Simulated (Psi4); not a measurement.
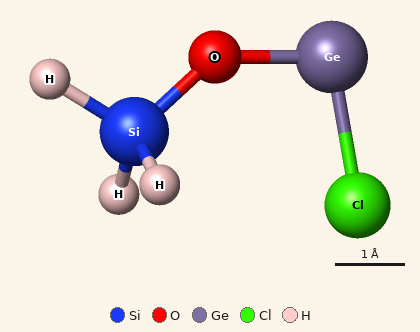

Fig. 1: The structure as given in the input (ball-and-stick view, seen at a tilt). Sticks mark near contacts. Bond lengths as drawn: Cl–Ge 2.21 Å, Ge–O 1.77 Å, H–Si 1.48 Å and O–Si 1.66 Å.

**Property calculation of GeSiH₃ClO**

GeSiH₃ClO, SMILES [SiH3][O][Ge][Cl], computed with HF/aug-cc-pVQZ, RHF (Psi4 1.11).

The geometry comes from this level: PBE0-D4/def2-TZVP.

## Input file (calc.py)
```python
import psi4

psi4.set_memory(1600000000)
psi4.set_num_threads(1)
psi4.core.set_output_file('psi4.out', False)

geom = psi4.geometry("""
Si     0.34846550     1.25515609    -1.16066979
O      0.82108600    -1.81319222    -0.78196867
Ge     0.14475302    -4.18744412     1.46812823
Cl    -1.87423037    -1.88046647     4.30404022
H      1.50403302     1.97551969    -3.61183354
H     -2.39787348     1.82377468    -1.21566082
H      1.56979549     2.69815096     0.91160388
units bohr
symmetry c1
""")

psi4.set_options(dict(puream=True, scf_type='df', df_basis_scf='def2-universal-jkfit'))

E, wfn = psi4.energy('hf/aug-cc-pVQZ', molecule=geom, return_wfn=True)
psi4.oeprop(wfn, 'DIPOLE', 'QUADRUPOLE', 'MULLIKEN_CHARGES', 'LOWDIN_CHARGES')
print(f'total energy {E:.8f} hartree = {E * 27.211386:.5f} eV')
```

Hardware: 1 thread of AMD EPYC (Zen 3), 16 GiB of memory available, shared host.

Command:
```bash
python calc.py
```

## The program's output
```
=> Loading Basis Set <=

    Name: AUG-CC-PVQZ
    Role: ORBITAL
    Keyword: BASIS

         ---------------------------------------------------------
                                   SCF
                              RHF Reference
                        1 Threads,   1525 MiB Core
         ---------------------------------------------------------

  ==> Geometry <==

    Molecular point group: c1
    Full point group: C1

    Geometry (in Bohr), charge = 0, multiplicity = 1:

       Center              X                  Y                   Z               Mass
    ------------   -----------------  -----------------  -----------------  -----------------
         SI           0.549099710223     3.581460138404    -2.508500697173    27.976926534650
         O            1.021720210223     0.513111828404    -2.129799577173    15.994914619570
         GE           0.345387230223    -1.861140071596     0.120297322827    73.921177761000
         CL          -1.673596159777     0.445837578404     2.956209312827    34.968852682000
         H            1.704667230223     4.301823738404    -4.959664447173     1.007825032230
         H           -2.197239269777     4.150078728404    -2.563491727173     1.007825032230
         H            1.770429700223     5.024455008404    -0.436227027173     1.007825032230

  Running in c1 symmetry.

  Rotational constants: A =      0.12833  B =      0.06279  C =      0.04280 [cm^-1]
  Rotational constants: A =   3847.11643  B =   1882.43422  C =   1283.01032 [MHz]
  Nuclear repulsion =  416.551198108022561

  Charge       = 0
  Multiplicity = 1
  Electrons    = 74
  Nalpha       = 37
  Nbeta        = 37

  ==> Algorithm <==

  SCF Algorithm Type is DF.
  DIIS enabled.
  MOM disabled.
  Fractional occupation disabled.
  Guess Type is SAD.
  Energy threshold   = 1.00e-06
  Density threshold  = 1.00e-06
  Integral threshold = 1.00e-12

  ==> Primary Basis <==

  Basis Set: AUG-CC-PVQZ
    Blend: AUG-CC-PVQZ
    Number of shells: 131
    Number of basis functions: 479
    Number of Cartesian functions: 607
    Spherical Harmonics?: true
    Max angular momentum: 4

   => Loading Basis Set <=

    Name: DEF2-UNIVERSAL-JKFIT
    Role: JKFIT
    Keyword: DF_BASIS_SCF

  ==> Integral Setup <==

  ==> DiskDFJK: Density-Fitted J/K Matrices <==

    J tasked:                  Yes
    K tasked:                  Yes
    wK tasked:                  No
    Integrals threads:           1
    Memory [MiB]:             1144
    Algorithm:                Core
    Integral Cache:           NONE
    Schwarz Cutoff:          1E-12
    Fitting Condition:       1E-10

   => Auxiliary Basis Set <=

  Basis Set: DEF2-UNIVERSAL-JKFIT
    Blend: DEF2-UNIVERSAL-JKFIT
    Number of shells: 179
    Number of basis functions: 653
    Number of Cartesian functions: 834
    Spherical Harmonics?: true
    Max angular momentum: 5

  Minimum eigenvalue in the overlap matrix is 4.2786013456E-06.
  Reciprocal condition number of the overlap matrix is 3.4871200940E-07.
    Using symmetric orthogonalization.

  ==> Pre-Iterations <==

  SCF Guess: Superposition of Atomic Densities via on-the-fly atomic UHF (no occupation information).

   -------------------------
    Irrep   Nso     Nmo
   -------------------------
     A        479     479
   -------------------------
    Total     479     479
   -------------------------

  ==> Iterations <==

                           Total Energy        Delta E     RMS |[F,P]|

   @DF-RHF iter SAD: -2895.76717553853996   -2.89577e+03   0.00000e+00
   @DF-RHF iter   1: -2899.63572974975932   -3.86855e+00   4.75808e-03 DIIS/ADIIS
   @DF-RHF iter   2: -2900.20017329670372   -5.64444e-01   3.64754e-03 DIIS/ADIIS
   @DF-RHF iter   3: -2900.64820579099569   -4.48032e-01   1.26525e-04 DIIS/ADIIS
   @DF-RHF iter   4: -2900.65103832518525   -2.83253e-03   3.01977e-05 DIIS
   @DF-RHF iter   5: -2900.65125532608317   -2.17001e-04   9.16448e-06 DIIS
   @DF-RHF iter   6: -2900.65127369225547   -1.83662e-05   2.86472e-06 DIIS
   @DF-RHF iter   7: -2900.65127652742285   -2.83517e-06   9.88106e-07 DIIS
   @DF-RHF iter   8: -2900.65127679241232   -2.64989e-07   4.86830e-07 DIIS
  Energy and wave function converged.

  ==> Post-Iterations <==

    Orbital Energies [Eh]
    ---------------------

    Doubly Occupied:

       1A   -405.289452     2A   -104.818699     3A    -68.795069
       4A    -52.193252     5A    -46.280460     6A    -46.279508
       7A    -46.278402     8A    -20.562944     9A    -10.545662
      10A     -8.012158    11A     -8.011334    12A     -8.011164
      13A     -7.238238    14A     -6.139373    15A     -5.213305
      16A     -5.209643    17A     -5.206134    18A     -4.246371
      19A     -4.245965    20A     -4.245905    21A     -1.690796
      22A     -1.687919    23A     -1.686540    24A     -1.683701
      25A     -1.679297    26A     -1.323242    27A     -1.076238
      28A     -0.765155    29A     -0.657243    30A     -0.580450
      31A     -0.565804    32A     -0.549379    33A     -0.465850
      34A     -0.465028    35A     -0.460498    36A     -0.458088
      37A     -0.389116

    Virtual:

      38A      0.007999    39A      0.026147    40A      0.029501
      41A      0.038070    42A      0.045560    43A      0.048607
      44A      0.054322    45A      0.056666    46A      0.067667
      47A      0.071481    48A      0.087053    49A      0.095379
      50A      0.103818    51A      0.110328    52A      0.116175
      53A      0.119072    54A      0.120576    55A      0.124961
      56A      0.131180    57A      0.138276    58A      0.145574
      59A      0.145676    60A      0.159032    61A      0.162453
      62A      0.166920    63A      0.174606    64A      0.180819
      65A      0.195861    66A      0.200917    67A      0.218424
      68A      0.220119    69A      0.232831    70A      0.237728
      71A      0.241085    72A      0.242482    73A      0.255046
      74A      0.258507    75A      0.261065    76A      0.275135
      77A      0.276586    78A      0.276681    79A      0.278391
      80A      0.310777    81A      0.321100    82A      0.325708
      83A      0.330902    84A      0.336126    85A      0.346233
      86A      0.351638    87A      0.352766    88A      0.367095
      89A      0.379546    90A      0.384056    91A      0.386093
      92A      0.397453    93A      0.401324    94A      0.412679
      95A      0.414396    96A      0.417695    97A      0.419826
      98A      0.426349    99A      0.435367   100A      0.440673
     101A      0.458252   102A      0.461940   103A      0.470343
     104A      0.474206   105A      0.478425   106A      0.495395
     107A      0.495653   108A      0.506698   109A      0.513954
     110A      0.517038   111A      0.523772   112A      0.524368
     113A      0.530225   114A      0.542788   115A      0.542994
     116A      0.561655   117A      0.601210   118A      0.605448
     119A      0.613359   120A      0.641150   121A      0.662850
     122A      0.662991   123A      0.688873   124A      0.691868
     125A      0.702194   126A      0.712514   127A      0.734220
     128A      0.734643   129A      0.737532   130A      0.748077
     131A      0.753191   132A      0.759875   133A      0.768474
     134A      0.783044   135A      0.792983   136A      0.808046
     137A      0.818293   138A      0.823214   139A      0.833190
     140A      0.840168   141A      0.854784   142A      0.860684
     143A      0.875679   144A      0.876322   145A      0.893385
     146A      0.906729   147A      0.917591   148A      0.920359
     149A      0.922953   150A      0.925019   151A      0.941298
     152A      0.946806   153A      0.957428   154A      0.959360
     155A      0.980594   156A      0.983453   157A      0.987877
     158A      0.993944   159A      1.003409   160A      1.018496
     161A      1.021490   162A      1.025761   163A      1.045910
     164A      1.047822   165A      1.055032   166A      1.061106
     167A      1.071327   168A      1.082079   169A      1.095502
     170A      1.105173   171A      1.124826   172A      1.143489
     173A      1.153791   174A      1.163497   175A      1.195779
     176A      1.196520   177A      1.201438   178A      1.217247
     179A      1.220699   180A      1.231383   181A      1.234313
     182A      1.266878   183A      1.275332   184A      1.277467
     185A      1.288406   186A      1.295468   187A      1.308130
     188A      1.330171   189A      1.338221   190A      1.344746
     191A      1.361210   192A      1.374279   193A      1.380500
     194A      1.395629   195A      1.416852   196A      1.422445
     197A      1.424796   198A      1.457683   199A      1.457894
     200A      1.477496   201A      1.508146   202A      1.519315
     203A      1.526372   204A      1.556241   205A      1.565237
     206A      1.579226   207A      1.599389   208A      1.601496
     209A      1.630814   210A      1.633681   211A      1.643611
     212A      1.661583   213A      1.695706   214A      1.700144
     215A      1.751105   216A      1.758678   217A      1.761848
     218A      1.778004   219A      1.804082   220A      1.817304
     221A      1.855207   222A      1.861502   223A      1.873103
     224A      1.874222   225A      1.877597   226A      1.894813
     227A      1.902785   228A      1.915317   229A      1.928443
     230A      1.937775   231A      1.959226   232A      1.972603
     233A      1.982338   234A      1.994844   235A      2.002701
     236A      2.012660   237A      2.033311   238A      2.039029
     239A      2.056176   240A      2.061017   241A      2.097565
     242A      2.099848   243A      2.106405   244A      2.107683
     245A      2.121960   246A      2.122790   247A      2.132426
     248A      2.153946   249A      2.171022   250A      2.187936
     251A      2.189691   252A      2.198055   253A      2.208359
     254A      2.216275   255A      2.221858   256A      2.256623
     257A      2.268148   258A      2.272146   259A      2.295267
     260A      2.296657   261A      2.317015   262A      2.320846
     263A      2.346684   264A      2.351641   265A      2.359359
     266A      2.372135   267A      2.383316   268A      2.385501
     269A      2.389780   270A      2.401362   271A      2.421793
     272A      2.433648   273A      2.436479   274A      2.464192
     275A      2.478771   276A      2.483263   277A      2.530255
     278A      2.542341   279A      2.544236   280A      2.555035
     281A      2.584134   282A      2.588535   283A      2.592127
     284A      2.639166   285A      2.647789   286A      2.669930
     287A      2.682192   288A      2.693123   289A      2.722973
     290A      2.725533   291A      2.742379   292A      2.749480
     293A      2.770109   294A      2.772088   295A      2.799757
     296A      2.807355   297A      2.807432   298A      2.817842
     299A      2.835522   300A      2.837517   301A      2.875209
     302A      2.889062   303A      2.899053   304A      2.901119
     305A      2.919134   306A      2.936503   307A      2.964402
     308A      2.968838   309A      3.011950   310A      3.015135
     311A      3.040072   312A      3.045505   313A      3.072365
     314A      3.106898   315A      3.124226   316A      3.136824
     317A      3.157459   318A      3.180859   319A      3.193669
     320A      3.229507   321A      3.237568   322A      3.273789
     323A      3.277680   324A      3.333607   325A      3.360727
     326A      3.378748   327A      3.401140   328A      3.476779
     329A      3.479105   330A      3.495166   331A      3.521168
     332A      3.562150   333A      3.564406   334A      3.612035
     335A      3.641862   336A      3.646878   337A      3.650926
     338A      3.781807   339A      3.820354   340A      3.848211
     341A      3.860497   342A      3.977068   343A      4.033313
     344A      4.048613   345A      4.056716   346A      4.101237
     347A      4.108297   348A      4.147945   349A      4.208747
     350A      4.265428   351A      4.268249   352A      4.345121
     353A      4.415558   354A      4.430879   355A      4.466977
     356A      4.476423   357A      4.492691   358A      4.511809
     359A      4.551215   360A      4.557213   361A      4.622994
     362A      4.670368   363A      4.672830   364A      4.708488
     365A      4.735986   366A      4.759221   367A      4.768850
     368A      4.789567   369A      4.791915   370A      4.800069
     371A      4.809316   372A      4.839220   373A      4.846305
     374A      4.857087   375A      4.912298   376A      4.914789
     377A      4.970850   378A      4.980605   379A      4.985380
     380A      4.994941   381A      5.005894   382A      5.030236
     383A      5.031856   384A      5.065402   385A      5.081290
     386A      5.143492   387A      5.168564   388A      5.245415
     389A      5.305942   390A      5.321390   391A      5.325488
     392A      5.635986   393A      5.745848   394A      5.851680
     395A      5.996861   396A      6.279023   397A      6.400759
     398A      6.643351   399A      6.738322   400A      6.770073
     401A      6.779043   402A      6.810620   403A      6.812211
     404A      6.855895   405A      6.944923   406A      6.953065
     407A      6.972963   408A      6.996675   409A      7.018341
     410A      7.037740   411A      7.078543   412A      7.196178
     413A      7.251482   414A      7.253728   415A      7.264724
     416A      7.279956   417A      7.325555   418A      7.360533
     419A      7.391842   420A      7.492426   421A      8.067356
     422A      8.181084   423A      8.187584   424A      8.463596
     425A      8.556659   426A      8.587869   427A      8.644713
     428A      8.686839   429A      8.709608   430A      8.756544
     431A      8.763680   432A      8.799829   433A      8.846881
     434A      8.872716   435A      8.885798   436A      8.893405
     437A      8.988702   438A      8.997522   439A      9.122796
     440A      9.439877   441A      9.446005   442A      9.477813
     443A      9.481375   444A      9.526927   445A      9.529560
     446A      9.610086   447A      9.728571   448A      9.770403
     449A     10.020140   450A     10.811085   451A     10.811302
     452A     10.897148   453A     11.001497   454A     11.073905
     455A     11.162094   456A     11.164916   457A     11.208886
     458A     11.286599   459A     11.408933   460A     11.429735
     461A     11.563079   462A     11.574755   463A     11.784035
     464A     12.152414   465A     12.174208   466A     12.223633
     467A     12.346721   468A     12.444607   469A     12.516151
     470A     12.679500   471A     12.946804   472A     13.196277
     473A     13.196678   474A     13.586939   475A     13.707925
     476A     14.014446   477A     16.037815   478A     24.812743
     479A     43.128046

    Final Occupation by Irrep:
              A
    DOCC [    37 ]
    NA   [    37 ]
    NB   [    37 ]

  @DF-RHF Final Energy: -2900.65127679241232

   => Energetics <=

    Nuclear Repulsion Energy =            416.5511981080225610
    One-Electron Energy =               -4868.3913175505358595
    Two-Electron Energy =                1551.1888426501011509
    Total Energy =                      -2900.6512767924123182

Computation Completed

Properties will be evaluated at   0.000000,   0.000000,   0.000000 [a0]

Properties computed using the SCF density matrix

 Multipole Moments:

 ------------------------------------------------------------------------------------
     Multipole            Electronic (a.u.)      Nuclear  (a.u.)        Total (a.u.)
 ------------------------------------------------------------------------------------

 L = 1.  Multiply by 2.5417464519 to convert [e a0] to [Debye]
 Dipole X            :          0.5231169           -0.2597281            0.2633888
 Dipole Y            :        -16.1988465           15.7444506           -0.4543959
 Dipole Z            :          5.7055815           -6.0117169           -0.3061354
 Magnitude           :                                                    0.6079212

 ------------------------------------------------------------------------------------

	total time  =         79 seconds =       1.32 minutes

Properties will be evaluated at   0.000000,   0.000000,   0.000000 [a0]
OEProp: No title given, name of density matrix used for the following properties is 'SCF density'

 Multipole Moments:

 ------------------------------------------------------------------------------------
     Multipole            Electronic (a.u.)      Nuclear  (a.u.)        Total (a.u.)
 ------------------------------------------------------------------------------------

 L = 1.  Multiply by 2.5417464519 to convert [e a0] to [Debye]
 Dipole X            :          0.5231169           -0.2597281            0.2633888
 Dipole Y            :        -16.1988465           15.7444506           -0.4543959
 Dipole Z            :          5.7055815           -6.0117169           -0.3061354
 Magnitude           :                                                    0.6079212

 L = 2.  Multiply by 1.3450342976 to convert [e a0^2] to [Debye ang]
 Quadrupole XX       :       -112.0263436           74.8736811          -37.1526624
 Quadrupole XY       :         -5.1886674            5.5814289            0.3927615
 Quadrupole XZ       :        125.4680533         -123.0645306            2.4035227
 Quadrupole YY       :       -393.6168917          356.8783184          -36.7385733
 Quadrupole YZ       :        153.1026508         -153.4447032           -0.3420524
 Quadrupole ZZ       :       -344.9277333          304.7735215          -40.1542118
 Traceless XX        :        171.4973126         -170.6348259            0.8624867
 Traceless YY        :       -110.0932355          111.3698114            1.2765759
 Traceless ZZ        :        -61.4040771           59.2650145           -2.1390626

 ------------------------------------------------------------------------------------
  Mulliken Charges: (a.u.)
   Center  Symbol    Alpha    Beta     Spin     Total
       1    SI     6.45927  6.45927  0.00000  1.08146
       2     O     4.47231  4.47231  0.00000 -0.94461
       3    GE    15.47124 15.47124  0.00000  1.05751
       4    CL     8.80113  8.80113  0.00000 -0.60226
       5     H     0.60247  0.60247  0.00000 -0.20494
       6     H     0.59683  0.59683  0.00000 -0.19366
       7     H     0.59675  0.59675  0.00000 -0.19351

   Total alpha = 37.00000, Total beta = 37.00000, Total charge = -0.00000

  Lowdin Charges: (a.u.)
   Center  Symbol    Alpha    Beta     Spin     Total
       1    SI     6.77989  6.77989  0.00000  0.44023
       2     O     3.95063  3.95063  0.00000  0.09873
       3    GE    16.07669 16.07669  0.00000 -0.15338
       4    CL     8.26052  8.26052  0.00000  0.47897
       5     H     0.64635  0.64635  0.00000 -0.29271
       6     H     0.64293  0.64293  0.00000 -0.28586
       7     H     0.64299  0.64299  0.00000 -0.28598

  Total alpha = 37.00000, Total beta = 37.00000, Total charge = -0.00000
```

## Standard output
```
total energy -2900.65127679 hartree = -78930.74154 eV
```

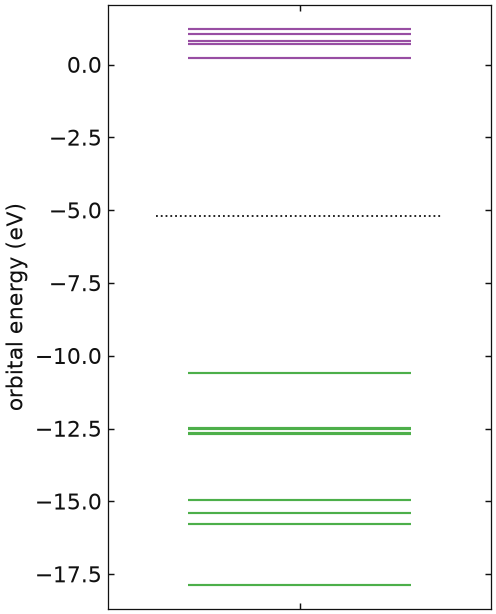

Fig. 2: Orbital energies near the frontier; the dotted line parts filled from empty levels, and levels within 0.02 eV of each other stand side by side. Highest filled −10.59 eV, lowest empty 0.22 eV, 10.81 eV apart.

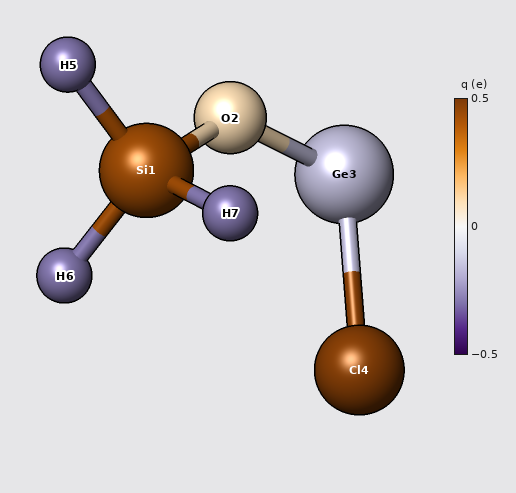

Fig. 3: Löwdin charges, as the colour of each atom (ball-and-stick view, seen at a tilt; atoms are numbered from 1 in the order of the input). By element: Si +0.44, O +0.10, Ge −0.15, Cl +0.48 and H −0.29 e.

## Key numbers

```csv
quantity,value
outcome,converged
total energy,−2900.651277 hartree
basis functions,479
HOMO,−10.59 eV
LUMO,0.22 eV
dipole moment,1.55 D
wall time,84 s
peak memory,1.5 GiB
```
